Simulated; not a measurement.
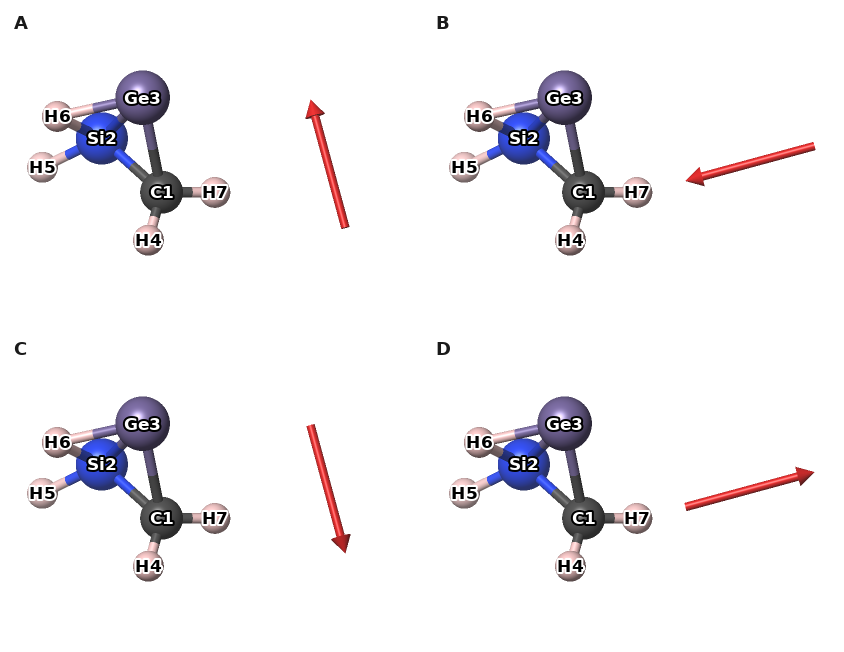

The same molecule four times, each with an arrow. Computed geometry: PBE-D4/def2-SVP optimisation. No frequency run is at hand to confirm it as a minimum. Method: RKS PBE-D4/def2-SVP.

### Which arrow points along the dipole moment, from the negative to the positive end?

C. The dipole moment is 0.44 D; it points from the side of H6 to the side of H4 (the outermost atoms at the two ends).

The run behind this (7 atoms in its input) took 29 s (wall time) on 2 threads of Arm Neoverse V2. The host was shared with other jobs. The program was a development build.
